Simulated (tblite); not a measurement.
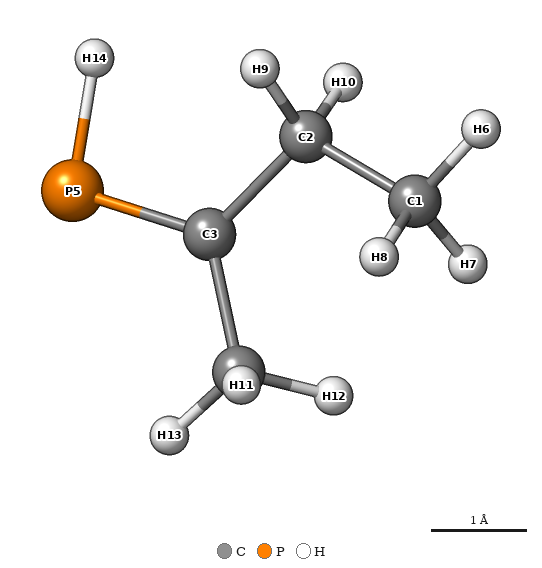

C4H9P, before the relaxation. Style: ball-and-stick. Shown at a tilt.

Theory: GFN2-xTB geometry optimisation, dihedral held, gas phase (tblite 0.8.0).

```xyz
14

C    -1.2073   -1.1056   -0.3377
C    -0.8279    0.1564    0.4128
C     0.5309    0.6953   -0.0608
C     1.1850   -0.0884   -1.1899
P     1.2618    2.1424    0.6154
H    -2.2037   -1.4546   -0.0097
H    -0.4955   -1.9075   -0.1757
H    -1.2569   -0.9084   -1.4098
H    -1.5973    0.9078    0.2967
H    -0.7515   -0.0614    1.4990
H     0.5447   -0.0864   -2.0706
H     1.3187   -1.1337   -0.8523
H     2.1561    0.3229   -1.4354
H     0.2411    2.4281    1.5494
```

Where does the relaxation end?

Over 31 geometry steps the energy falls by 21.8 kJ/mol. The largest move after the best rigid fit is that of H8, 0.16 Å. By element the largest moves are H 0.16 Å, P 0.10 Å, C 0.09 Å. Near-neighbour distances that change, for instance: C3–P5 1.757 → 1.685 Å, C2–C3 1.537 → 1.507 Å, C3–C4 1.522 → 1.494 Å, C1–H6 1.106 → 1.088 Å. Among the angles between lasting bonds that change: C1–C2–C3 111.1° → 115.9°, C2–C3–C4 115.3° → 119.0°, C4–C3–P5 122.1° → 118.4°. Cost: 0.24 s on 1 thread of Arm Neoverse V1 (shared host).

Final geometry:

```xyz
14

C    -1.2900   -1.1234   -0.3075
C    -0.7970    0.1381    0.3903
C     0.5285    0.6762   -0.0829
C     1.2536   -0.0407   -1.1745
P     1.2310    2.0605    0.5717
H    -2.2613   -1.4030    0.0951
H    -0.6081   -1.9551   -0.1483
H    -1.4020   -0.9646   -1.3769
H    -1.5518    0.9232    0.2701
H    -0.7269   -0.0588    1.4658
H     0.6611   -0.0506   -2.0899
H     1.4474   -1.0766   -0.8962
H     2.2039    0.4485   -1.3827
H     0.2099    2.3333    1.4973
```

The end point in the same view:

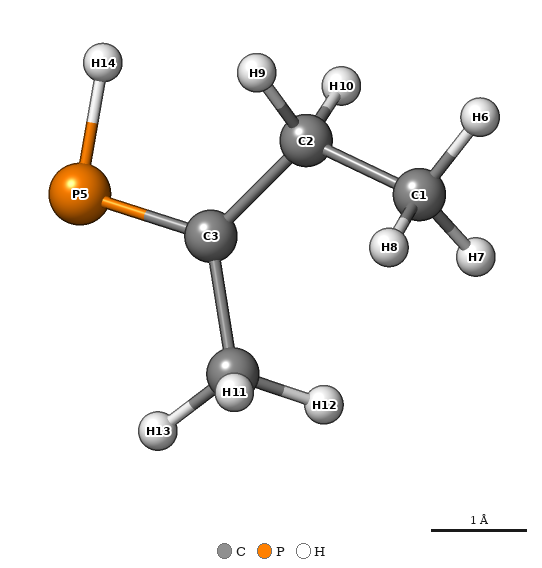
